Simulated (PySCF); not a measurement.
GeO

```xyz
2

Ge    0.0000    0.0000   -0.2887
O     0.0000    0.0000    1.3343
```

Level of theory: PySCF 2.14.0, PBE0/cc-pVTZ(-PP), non-relativistic Hamiltonian with scalar-relativistic core potentials where named, at a bond length of 1.623 Å.

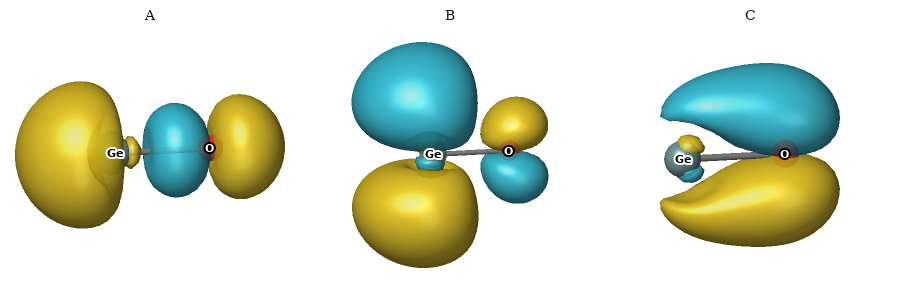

Figure 1. Three frontier orbitals, each drawn at the value that holds 80 % of its norm (yellow and cyan are the two phases), in no order; of a degenerate pair one member is drawn.

### Name the orbitals and rank them from lowest to highest energy.

Orbital C: π, occupied, −8.80 eV; mainly on O (75 %).
Orbital A: σ, occupied, −8.45 eV; shared between the atoms (Ge 50 %, O 50 %).
Orbital B: π, empty, −1.95 eV; mainly on Ge (85 %).

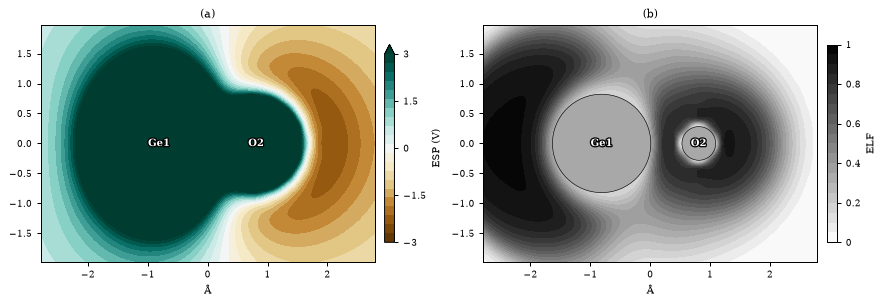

Figure 2. (a) electrostatic potential; (b) electron localisation function on a plane that holds the molecular axis. Grey discs cover the atomic cores in the ELF map.

### Read the bonding off the picture.

- Atoms in the plane: Ge and O.
- Ge–O (1.62 Å): the ELF peaks at about 0.85 in the valence shell of O, 0.6 Å from its nucleus, and is about 0.30 at the midpoint.
- The ELF also peaks beside O2, away from the bonds: lone-pair regions.
- In this plane, outside the dense part of the molecule, the potential is most negative (−2.4 V) near O2.

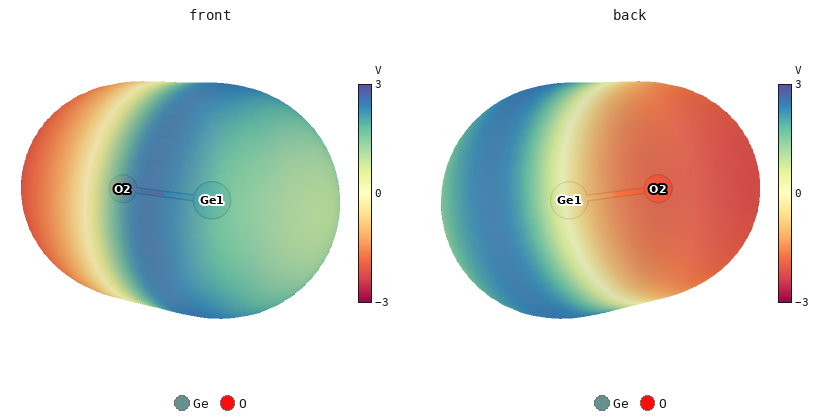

Figure 3. The molecular electrostatic potential painted on the density surface at 0.004 e/bohr³, seen from the front and from behind; red is negative and blue positive.

### Which sites attract a positive test charge, and which a negative one?

A positive charge is drawn to the negative regions and a negative charge to the positive ones. The most negative region (about −2.2 V) lies over O2, the most positive (about +2.5 V) over Ge1. O2 is a likely acceptor of a hydrogen bond.
